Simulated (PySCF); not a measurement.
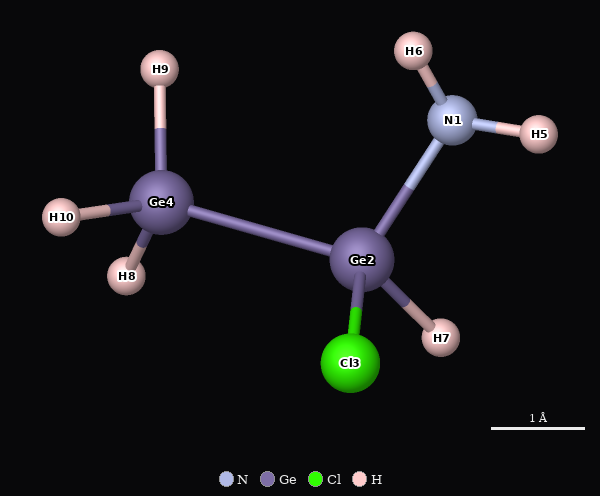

The structure as given in the input (ball-and-stick view, seen at a tilt; atoms are numbered from 1 in the order of the input). Sticks mark near contacts. Bond lengths as drawn: Cl–Ge 2.14 Å, Ge–Ge 2.43 Å, Ge–H 1.49 to 1.52 Å, Ge–N 1.82 Å and H–N 0.99 to 1.04 Å.

# Geometry relaxation of Ge2NH6Cl

- system: Ge2NH6Cl
- method: PBE0-D3(BJ)/def2-SVP geometry optimisation, gas phase (PySCF 2.14.0)

Output
```
step   0  E = -4671.17840311  max force = 0.024510
step   1  E = -4671.18325270  max force = 0.007390
step   2  E = -4671.18392805  max force = 0.002267
step   3  E = -4671.18409363  max force = 0.002014
step   4  E = -4671.18413299  max force = 0.002017
step   5  E = -4671.18413598  max force = 0.000977
step   6  E = -4671.18414149  max force = 0.000239
optimisation converged
```

Trajectory as extended XYZ (Å, eV, eV/Å), 7 frames, from step=0 to step=6
```
10
Properties=species:S:1:pos:R:3:forces:R:3 step=0 energy=-127109.23869
N    -1.6505   -0.8256    0.2426   -1.1881   0.4310  -1.1256
Ge   -0.5874    0.5116   -0.3869    0.0802  -0.9084  -0.1541
Cl   -1.0930    2.3725    0.5365   -0.0255   0.8040   0.4282
Ge    1.7362   -0.1144   -0.0466   -0.6369   0.1202   0.0802
H    -2.6691   -0.6364    0.1859    0.8539  -0.1194  -0.0518
H    -1.4610   -1.1821    1.1450    0.3790  -0.4407   1.2604
H    -1.0122    0.6699   -1.8339    0.0088   0.1232  -0.4062
H     2.5612    0.0592   -1.2752    0.3749   0.1567  -0.8521
H     1.8438   -1.5504    0.3715   -0.1174  -0.7751   0.1473
H     2.3827    0.6747    1.0400    0.2711   0.6085   0.6738
10
Properties=species:S:1:pos:R:3:forces:R:3 step=1 energy=-127109.37066
N    -1.6072   -0.8964    0.2013    0.2156  -0.2058   0.3800
Ge   -0.6092    0.4895   -0.4161   -0.1458   0.2391  -0.0891
Cl   -1.0906    2.4227    0.5629    0.1023  -0.3063  -0.1123
Ge    1.7151   -0.0499    0.0186    0.2343  -0.0343   0.0583
H    -2.6081   -0.8969    0.0436   -0.1133   0.1191  -0.0440
H    -1.4086   -1.2045    1.1564   -0.0838   0.1112  -0.3046
H    -0.9889    0.6901   -1.9027    0.0414   0.0061   0.1783
H     2.5484    0.1567   -1.2759   -0.1252  -0.0254   0.2123
H     1.7826   -1.5474    0.4275    0.0091   0.2152  -0.0722
H     2.3106    0.8137    1.1621   -0.1347  -0.1190  -0.2066
10
Properties=species:S:1:pos:R:3:forces:R:3 step=2 energy=-127109.38904
N    -1.6157   -0.9004    0.2020   -0.0151  -0.1166   0.0391
Ge   -0.6056    0.4743   -0.4188   -0.0125   0.1009   0.0181
Cl   -1.0638    2.3893    0.5722    0.0498  -0.1112  -0.0215
Ge    1.7193   -0.0538    0.0135    0.0191  -0.0047  -0.0013
H    -2.6192   -0.8604    0.0476    0.0056   0.0703  -0.0001
H    -1.4263   -1.2039    1.1531   -0.0240   0.0227  -0.0185
H    -0.9868    0.6883   -1.8912   -0.0108   0.0132  -0.0073
H     2.5478    0.1658   -1.2643    0.0014   0.0053   0.0031
H     1.8081   -1.5369    0.4182    0.0139  -0.0004  -0.0100
H     2.2864    0.8154    1.1455   -0.0274   0.0204  -0.0017
10
Properties=species:S:1:pos:R:3:forces:R:3 step=3 energy=-127109.39354
N    -1.6312   -0.9058    0.2008   -0.0404  -0.0389  -0.1035
Ge   -0.6024    0.4581   -0.4199    0.0291  -0.0262   0.0092
Cl   -1.0313    2.3570    0.5917    0.0115   0.0234   0.0373
Ge    1.7257   -0.0594    0.0058   -0.0356   0.0023  -0.0169
H    -2.6333   -0.8193    0.0534    0.0037   0.0281   0.0157
H    -1.4517   -1.2052    1.1529    0.0022  -0.0017   0.0784
H    -0.9905    0.6890   -1.8868   -0.0175   0.0066  -0.0262
H     2.5539    0.1787   -1.2651    0.0274   0.0111  -0.0419
H     1.8403   -1.5386    0.4077    0.0152  -0.0411   0.0051
H     2.2648    0.8231    1.1372    0.0044   0.0365   0.0427
10
Properties=species:S:1:pos:R:3:forces:R:3 step=4 energy=-127109.39461
N    -1.6507   -0.9113    0.1965   -0.0308   0.0026  -0.1037
Ge   -0.5996    0.4413   -0.4190    0.0387  -0.0799  -0.0128
Cl   -0.9961    2.3275    0.6205   -0.0114   0.0774   0.0515
Ge    1.7331   -0.0671   -0.0043   -0.0286   0.0081  -0.0121
H    -2.6495   -0.7765    0.0599    0.0001  -0.0045   0.0191
H    -1.4799   -1.2038    1.1529    0.0069  -0.0025   0.0686
H    -0.9974    0.6913   -1.8811   -0.0102   0.0070  -0.0149
H     2.5610    0.1940   -1.2720    0.0145   0.0078  -0.0286
H     1.8773   -1.5454    0.3927    0.0097  -0.0271   0.0032
H     2.2460    0.8276    1.1317    0.0111   0.0111   0.0299
10
Properties=species:S:1:pos:R:3:forces:R:3 step=5 energy=-127109.39469
N    -1.6610   -0.9139    0.1931   -0.0051   0.0085  -0.0390
Ge   -0.5985    0.4339   -0.4172    0.0172  -0.0502  -0.0128
Cl   -0.9807    2.3170    0.6389   -0.0098   0.0441   0.0267
Ge    1.7368   -0.0715   -0.0104   -0.0084   0.0069  -0.0018
H    -2.6581   -0.7589    0.0640   -0.0037  -0.0082   0.0085
H    -1.4931   -1.2007    1.1532    0.0034   0.0015   0.0215
H    -1.0013    0.6956   -1.8768   -0.0012   0.0072   0.0001
H     2.5629    0.2039   -1.2781   -0.0010   0.0046  -0.0079
H     1.8960   -1.5513    0.3797    0.0023  -0.0068  -0.0037
H     2.2413    0.8235    1.1314    0.0063  -0.0075   0.0085
10
Properties=species:S:1:pos:R:3:forces:R:3 step=6 energy=-127109.39485
N    -1.6646   -0.9147    0.1916    0.0063   0.0035   0.0098
Ge   -0.5982    0.4321   -0.4150   -0.0020  -0.0052  -0.0033
Cl   -0.9762    2.3150    0.6500   -0.0018   0.0022   0.0027
Ge    1.7380   -0.0738   -0.0139    0.0041   0.0021   0.0037
H    -2.6615   -0.7544    0.0667   -0.0018  -0.0033  -0.0011
H    -1.4968   -1.1980    1.1536   -0.0002   0.0015  -0.0097
H    -1.0027    0.7015   -1.8732    0.0025   0.0048   0.0059
H     2.5606    0.2118   -1.2825   -0.0064   0.0038   0.0031
H     1.9025   -1.5561    0.3667   -0.0019   0.0028  -0.0083
H     2.2432    0.8143    1.1339    0.0012  -0.0123  -0.0027
```

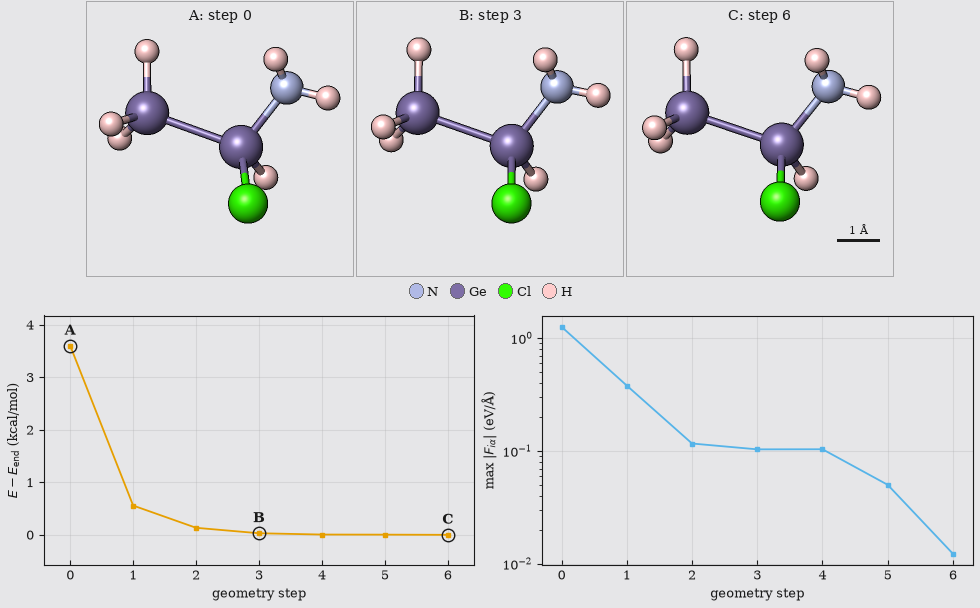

Frames of the relaxation (ball-and-stick view, seen at a tilt) above the curves, on which the letters mark them (steps are counted from 0).

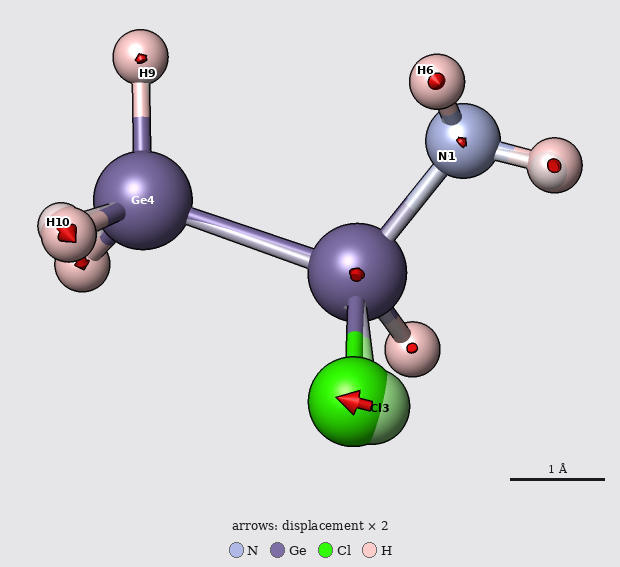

Start (faint) and end (solid) with the displacements as red arrows, magnified 2 times (ball-and-stick view, seen at a tilt). The two geometries are laid on each other by the best rigid fit. The energy falls by 3.60 kcal/mol in 6 geometry steps. The largest force component goes from 1.3 to 0.012 eV/Å. Cl3 moves most after the best rigid fit: 0.20 Å. Largest moves by element: Cl 0.20 Å, H 0.15 Å, Ge 0.08 Å, N 0.05 Å. Among the contacts that change: Ge2–Cl3 2.138 → 2.196 Å, Ge4–H10 1.490 → 1.537 Å, Ge4–H9 1.500 → 1.539 Å, N1–H6 0.989 → 1.017 Å. Among the angles that change: Cl3–Ge2–Ge4 112.9° → 105.3°, H9–Ge4–H10 105.8° → 109.7°, Ge2–Ge4–H10 112.4° → 108.7°. (Atoms are counted from 1 in the order of the input.)

The run was set up as follows.

The input
```
{"job": {"xc": "PBE0", "basis": "def2-SVP", "d3": "d3bj", "grid": 1, "shake": 0.01, "kind": "geom"}, "charge": 0, "multiplicity": 1}
N     -1.650540    -0.825650     0.242590
Ge    -0.587440     0.511630    -0.386890
Cl    -1.093040     2.372540     0.536480
Ge     1.736160    -0.114380    -0.046560
H     -2.669120    -0.636380     0.185930
H     -1.461040    -1.182110     1.145050
H     -1.012230     0.669890    -1.833920
H      2.561170     0.059230    -1.275230
H      1.843760    -1.550430     0.371460
H      2.382740     0.674740     1.040030
```

The first line tells a small driver script what to run in PySCF; the rest is the geometry in Å.

Launch command:
```bash
OMP_NUM_THREADS=1 python <driver script> task.json out
```

Key numbers

- outcome: converged
- total energy: −4671.184141 hartree
- dipole moment: 1.74 D
- point group: C1
- hardware: 1 CPU thread, shared host
- wall time: 60 s
- peak memory: 0.52 GiB

Hardware: one thread of Arm Neoverse V1. The machine was shared with other jobs.
